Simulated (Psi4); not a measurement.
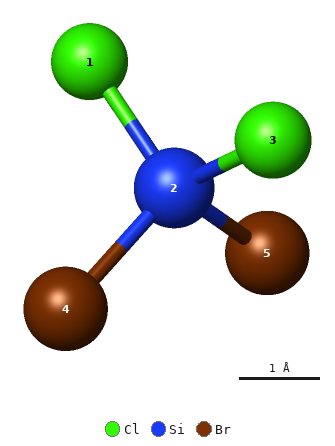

*The structure (ball-and-stick view, seen at a tilt; atoms are numbered from 1 in the order of the input).*

## Run report: SiBr₂Cl₂, single-point calculation

The run: single-point calculation of SiBr₂Cl₂, SMILES Cl[Si](Cl)(Br)Br. Method and program: wB97M-V/def2-TZVPP, RKS (Psi4 1.11).

The geometry comes from this level: own PBE0/def2-TZVP.

The input (br2cl2si.in):
```
memory 3300 mb

molecule mol {
  0 1
  Cl    -1.17287742    -0.49953020     3.62041290
  Si     0.06525224    -0.07710083     0.02381055
  Cl     3.02906090    -2.42654062    -0.55784715
  Br    -2.98620191    -1.02973066    -2.60288987
  Br     1.27014162     3.83661646    -0.56659658
  units au
  symmetry c1
}

set basis def2-TZVPP
set scf_type df
set dft_radial_points 99
set dft_spherical_points 590
set dft_vv10_postscf true

energy('wb97m-v')
print_variables()
```

Machine: 2 threads of Intel Xeon @ 2.50GHz (Skylake/Cascade Lake), 160 GiB of memory available, shared host.

Launch command:
```bash
psi4 -n 2 br2cl2si.in br2cl2si.out
```

Log:
```
Psi4 1.11 release

   => Loading Basis Set <=

    Name: DEF2-TZVPP
    Role: ORBITAL
    Keyword: BASIS

         ---------------------------------------------------------
                                   SCF
                              RKS Reference
                        2 Threads,   3147 MiB Core
         ---------------------------------------------------------

  ==> Geometry <==

    Molecular point group: c1
    Full point group: C1

    Geometry (in Bohr), charge = 0, multiplicity = 1:

       Center              X                  Y                   Z               Mass
    ------------   -----------------  -----------------  -----------------  -----------------
         CL          -0.904278747720    -0.957148105450     4.177086673229    34.968852682000
         SI           0.333850912280    -0.534718735450     0.580484323229    27.976926534650
         CL           3.297659572280    -2.884158525450    -0.001173376771    34.968852682000
         BR          -2.717603237720    -1.487348565450    -2.046216096771    78.918337600000
         BR           1.538740292280     3.378998554550    -0.009922806771    78.918337600000

  Running in c1 symmetry.

  Rotational constants: A =      0.03489  B =      0.02416  C =      0.02105 [cm^-1]
  Rotational constants: A =   1046.02918  B =    724.27213  C =    631.16685 [MHz]
  Nuclear repulsion =  954.251151810714532

  Charge       = 0
  Multiplicity = 1
  Electrons    = 118
  Nalpha       = 59
  Nbeta        = 59

  ==> Algorithm <==

  SCF Algorithm Type is DF.
  DIIS enabled.
  MOM disabled.
  Fractional occupation disabled.
  Guess Type is SAD.
  Energy threshold   = 1.00e-06
  Density threshold  = 1.00e-06
  Integral threshold = 1.00e-12

  ==> Primary Basis <==

  Basis Set: DEF2-TZVPP
    Blend: DEF2-TZVPP
    Number of shells: 74
    Number of basis functions: 222
    Number of Cartesian functions: 254
    Spherical Harmonics?: true
    Max angular momentum: 3

  ==> DFT Potential <==

   => LibXC <=

    Version 7.1.2

   => Composite Functional: WB97M-V <=

    wB97M-V Hyb-GGA Exchange-Correlation Functional

    Deriv               =              1
    GGA                 =           TRUE
    Meta                =           TRUE

    Exchange Hybrid     =           TRUE
    MP2 Hybrid          =          FALSE

   => Exchange-Correlation Functionals <=

    1.0000   wB97M-V exchange-correlation functional

   => Exact (HF) Exchange <=

    0.8500            HF,LR [omega = 0.3000]
    0.1500               HF

   => LibXC Density Thresholds  <==

    XC_HYB_MGGA_XC_WB97M_V:  1.00E-13

   => VV10 Non-Local Parameters <=

    VV10 B              =     6.0000E+00
    VV10 C              =     1.0000E-02

   => Molecular Quadrature <=

    Radial Scheme          =       TREUTLER
    Pruning Scheme         =           NONE
    Nuclear Scheme         =       TREUTLER

    Blocking Scheme        =         OCTREE
    BS radius alpha        =              1
    Pruning alpha          =              1
    Radial Points          =             99
    Spherical Points       =            590
    Total Points           =         270763
    Total Blocks           =           2146
    Max Points             =            256
    Max Functions          =            187
    Weights Tolerance      =       1.00E-15

   => Loading Basis Set <=

    Name: (DEF2-TZVPP AUX)
    Role: JKFIT
    Keyword: DF_BASIS_SCF

  ==> Integral Setup <==

  DFHelper Memory: AOs need 0.938 GiB; user supplied 0.938 GiB.
  SCF_SUBTYPE=INCORE selected. In-core MEM_DF algorithm will be used.
  Using in-core AOs.

  ==> MemDFJK: Density-Fitted J/K Matrices <==

    J tasked:                   Yes
    K tasked:                   Yes
    wK tasked:                  Yes
    Omega:                3.000E-01
    Memory [MiB]:               960
    Algorithm:                 Core
    Schwarz Cutoff:           1E-12
    Mask sparsity (%):       8.9441
    Fitting Condition:        1E-10

   => Auxiliary Basis Set <=

  Basis Set: (DEF2-TZVPP AUX)
    Blend: DEF2-UNIVERSAL-JKFIT
    Number of shells: 234
    Number of basis functions: 916
    Number of Cartesian functions: 1207
    Spherical Harmonics?: true
    Max angular momentum: 5

  Cached 50.0% of DFT collocation blocks in 1.302 [GiB].

  Minimum eigenvalue in the overlap matrix is 4.1568363479E-03.
  Reciprocal condition number of the overlap matrix is 8.9680258063E-04.
    Using symmetric orthogonalization.

  ==> Pre-Iterations <==

  SCF Guess: Superposition of Atomic Densities via on-the-fly atomic UHF (no occupation information).

   -------------------------
    Irrep   Nso     Nmo
   -------------------------
     A        222     222
   -------------------------
    Total     222     222
   -------------------------

  VV10: post-SCF option active

  ==> Iterations <==

                           Total Energy        Delta E     RMS |[F,P]|

   @DF-RKS iter SAD: -6355.73439200079156   -6.35573e+03   0.00000e+00
   @DF-RKS iter   1: -6357.99718560598376   -2.26279e+00   9.22836e-03 ADIIS/DIIS
   @DF-RKS iter   2: -6358.20080095516823   -2.03615e-01   7.56674e-03 ADIIS/DIIS
   @DF-RKS iter   3: -6358.58990551260285   -3.89105e-01   4.36959e-04 ADIIS/DIIS
   @DF-RKS iter   4: -6358.59347916667411   -3.57365e-03   1.51649e-04 ADIIS/DIIS
   @DF-RKS iter   5: -6358.59403916486917   -5.59998e-04   3.14376e-05 DIIS
   @DF-RKS iter   6: -6358.59406142416083   -2.22593e-05   6.17619e-06 DIIS
   @DF-RKS iter   7: -6358.59406374985429   -2.32569e-06   1.72736e-06 DIIS
   @DF-RKS iter   8: -6358.59406391583161   -1.65977e-07   3.31634e-07 DIIS
  Energy and wave function converged.

  ==> Computing Non-Self-Consistent VV10 Energy Correction <==

  ==> Post-Iterations <==

   Electrons on quadrature grid:
      Ntotal   =  117.9999975592 ; deviation = -2.441e-06

    Orbital Energies [Eh]
    ---------------------

    Doubly Occupied:

       1A   -483.528313     2A   -483.528291     3A   -101.897032
       4A   -101.896918     5A    -66.552623     6A    -62.834102
       7A    -62.834080     8A    -56.520467     9A    -56.520445
      10A    -56.518389    11A    -56.518389    12A    -56.518368
      13A    -56.518367    14A     -9.671245    15A     -9.671129
      16A     -8.917537    17A     -8.917515    18A     -7.373497
      19A     -7.373381    20A     -7.368621    21A     -7.368621
      22A     -7.368506    23A     -7.368505    24A     -6.701175
      25A     -6.701153    26A     -6.693744    27A     -6.693743
      28A     -6.693723    29A     -6.693722    30A     -5.574185
      31A     -3.888440    32A     -3.888358    33A     -3.888306
      34A     -2.782706    35A     -2.782681    36A     -2.780358
      37A     -2.780354    38A     -2.780334    39A     -2.780331
      40A     -2.774476    41A     -2.774472    42A     -2.774453
      43A     -2.774450    44A     -1.004771    45A     -0.970309
      46A     -0.931187    47A     -0.917139    48A     -0.654901
      49A     -0.545473    50A     -0.535921    51A     -0.530201
      52A     -0.470461    53A     -0.469424    54A     -0.452723
      55A     -0.446631    56A     -0.438137    57A     -0.419769
      58A     -0.412476    59A     -0.406374

    Virtual:

      60A      0.027860    61A      0.081647    62A      0.083089
      63A      0.085021    64A      0.167342    65A      0.189060
      66A      0.200248    67A      0.209048    68A      0.224894
      69A      0.224994    70A      0.235997    71A      0.250620
      72A      0.268560    73A      0.304304    74A      0.311560
      75A      0.319156    76A      0.331026    77A      0.335742
      78A      0.353421    79A      0.355932    80A      0.359207
      81A      0.381014    82A      0.404228    83A      0.408877
      84A      0.412883    85A      0.422659    86A      0.433924
      87A      0.470243    88A      0.474202    89A      0.507254
      90A      0.552571    91A      0.568359    92A      0.577898
      93A      0.585550    94A      0.587228    95A      0.605732
      96A      0.641389    97A      0.641486    98A      0.664359
      99A      0.679371   100A      0.729355   101A      0.739979
     102A      0.741860   103A      0.763976   104A      0.785755
     105A      0.966009   106A      0.980485   107A      1.005346
     108A      1.006538   109A      1.036379   110A      1.115557
     111A      1.120228   112A      1.124301   113A      1.148430
     114A      1.159381   115A      1.180232   116A      1.206684
     117A      1.219525   118A      1.238024   119A      1.260979
     120A      1.288397   121A      1.411649   122A      1.421600
     123A      1.429645   124A      1.433102   125A      1.437928
     126A      1.463512   127A      1.487751   128A      1.500135
     129A      1.526458   130A      1.543713   131A      1.595349
     132A      1.600645   133A      1.606601   134A      1.607784
     135A      1.616237   136A      1.628015   137A      1.642262
     138A      1.654232   139A      1.676806   140A      1.688538
     141A      1.698730   142A      1.698959   143A      1.699979
     144A      1.735982   145A      1.738982   146A      1.792402
     147A      1.809024   148A      1.820480   149A      1.826277
     150A      1.876703   151A      1.880679   152A      1.897794
     153A      1.912777   154A      1.946876   155A      1.959764
     156A      1.983053   157A      1.992589   158A      2.008849
     159A      2.042104   160A      2.049331   161A      2.106002
     162A      2.122157   163A      2.147453   164A      2.150466
     165A      2.164113   166A      2.166153   167A      2.237580
     168A      2.245953   169A      2.267947   170A      2.296442
     171A      2.306718   172A      2.330705   173A      2.338742
     174A      2.376706   175A      2.412795   176A      2.428651
     177A      2.483108   178A      2.589934   179A      2.628566
     180A      2.634761   181A      2.670848   182A      2.868693
     183A      3.013388   184A      4.076023   185A      4.089050
     186A      4.096335   187A      4.098867   188A      4.123052
     189A      4.138612   190A      4.142950   191A      4.187092
     192A      4.197676   193A      4.239817   194A      4.481872
     195A      4.482356   196A      4.920871   197A      4.924597
     198A      4.926955   199A      6.343728   200A      6.353510
     201A      6.382732   202A      7.554639   203A      7.588693
     204A      8.139593   205A      8.154067   206A      8.165502
     207A      8.171297   208A      8.227384   209A      8.264696
     210A      8.278834   211A      8.281793   212A      8.291339
     213A      8.308154   214A     10.520783   215A     10.896620
     216A     10.915309   217A     10.924263   218A     10.938510
     219A     11.364870   220A     11.594155   221A     25.131626
     222A     25.223889

    Final Occupation by Irrep:
              A
    DOCC [    59 ]
    NA   [    59 ]
    NB   [    59 ]

  @DF-RKS Final Energy: -6358.10901182167891

   => Energetics <=

    Nuclear Repulsion Energy =            954.2511518107145321
    One-Electron Energy =              -10741.0925265549631149
    Two-Electron Energy =                3634.1400143711211967
    DFT Exchange-Correlation Energy =    -205.8933818353990546
    Empirical Dispersion Energy =           0.0000000000000000
    VV10 Nonlocal Energy =                  0.4857303868475346
    Total Energy =                      -6358.1090118216779956

Computation Completed

Properties will be evaluated at   0.000000,   0.000000,   0.000000 [a0]

Properties computed using the SCF density matrix

 Multipole Moments:

 ------------------------------------------------------------------------------------
     Multipole            Electronic (a.u.)      Nuclear  (a.u.)        Total (a.u.)
 ------------------------------------------------------------------------------------

 L = 1.  Multiply by 2.5417464519 to convert [e a0] to [Debye]
 Dipole X            :         -4.1119398            4.1011837           -0.0107561
 Dipole Y            :          6.5992359           -6.5805254            0.0187105
 Dipole Z            :         -7.1737193            7.1524449           -0.0212743
 Magnitude           :                                                    0.0303047

 ------------------------------------------------------------------------------------

	total time  =         44 seconds =       0.73 minutes

  Variable Map:
  ----------------------------------------------------------------------------
  "CURRENT ENERGY"              =>   -6358.109011821679
  "CURRENT REFERENCE ENERGY"    =>   -6358.109011821679
  "DD SOLVATION ENERGY"         =>       0.000000000000
  "DFT FUNCTIONAL TOTAL ENERGY" =>   -6358.109011821678
  "DFT TOTAL ENERGY"            =>   -6358.109011821678
  "DFT VV10 ENERGY"             =>       0.485730386848
  "DFT XC ENERGY"               =>    -205.893381835399
  "GRID ELECTRONS ALPHA"        =>      58.999998779624
  "GRID ELECTRONS BETA"         =>      58.999998779624
  "GRID ELECTRONS TOTAL"        =>     117.999997559248
  "NUCLEAR REPULSION ENERGY"    =>     954.251151810715
  "ONE-ELECTRON ENERGY"         =>  -10741.092526554963
  "PCM POLARIZATION ENERGY"     =>       0.000000000000
  "PE ENERGY"                   =>       0.000000000000
  "SCF ITERATION ENERGY"        =>   -6358.594063915832
  "SCF ITERATIONS"              =>       8.000000000000
  "SCF TOTAL ENERGY"            =>   -6358.109011821679
  "TWO-ELECTRON ENERGY"         =>    3634.140014371121
  "XC GRID RADIAL POINTS"       =>      99.000000000000
  "XC GRID SPHERICAL POINTS"    =>     590.000000000000
  "XC GRID TOTAL POINTS"        =>  270763.000000000000

  Array Variable Map:
  ----------------------------------------------------------------------------
  "CURRENT DIPOLE"              =>      -0.010756108261 ... -0.021274341323 1 by 3
  "SCF DIPOLE"                  =>      -0.010756108261 ... -0.021274341323 1 by 3
  "SCF TOTAL ENERGIES"          =>   -6355.734392000792 ... -6358.594063915832 1 by 9

    Psi4 run time: 0:00:44.48
```

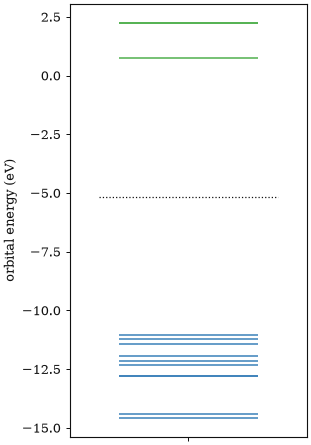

*Orbital energies near the frontier; the dotted line parts filled from empty levels, and levels within 0.02 eV of each other stand side by side.*

Highest filled −11.06 eV, lowest empty 0.76 eV, 11.82 eV apart.

Results in brief:

| quantity | value |
| --- | --- |
| outcome | converged |
| total energy | −6358.109012 hartree |
| basis functions | 222 |
| HOMO | −11.06 eV |
| LUMO | 0.76 eV |
| dipole moment | 0.08 D |
| wall time | 47 s (CPU time 2.4 min) |
| peak memory | 2.7 GiB |
